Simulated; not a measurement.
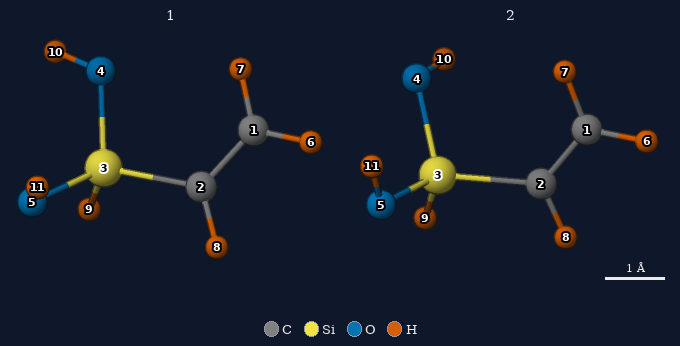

Two geometries of C$_{2}$H$_{6}$O$_{2}$Si (coarse preliminary run), drawn at one scale. One is the start of a relaxation, the other its converged end. A ball-and-stick model, seen at a tilt.

Theory: RKS PBE-D4/def2-SVP. Set-up: force threshold 0.03 eV/Å; at most 200 steps.

### Which of the two is the end point?

Structure 1 is the relaxed one. The start comes from a force field. H10 moves most after the best rigid fit: 0.90 Å. By element the largest moves are H 0.90 Å, O 0.44 Å, C 0.22 Å, Si 0.20 Å. Some distances before and after: Si3–O4 1.742 → 1.682 Å, Si3–O5 1.624 → 1.682 Å, C2–H8 1.048 → 1.106 Å, O4–H10 0.922 → 0.972 Å. Among the angles between lasting bonds that change: O5–Si3–H9 111.9° → 102.6°, C2–Si3–H9 107.0° → 113.9°, O4–Si3–H9 106.4° → 111.7°. Among other motions, groups turn about Si3–O4 by about 110°, Si3–O5 by about 35°, C2–Si3 by about 30°. Over 31 accepted moves (39 points after the start) the energy falls by 11.1 kcal/mol. Largest force component: 3.7 eV/Å at the start, 0.022 eV/Å at the end. The line search rejected the trial steps at points 6, 11, 13, 16, 22, 25, 28, 36 of the run, counted from 0. The forces were under the threshold at step 14 (counted from 0), but the run went on from there. The run took about 2.1 core-minutes on a shared host.
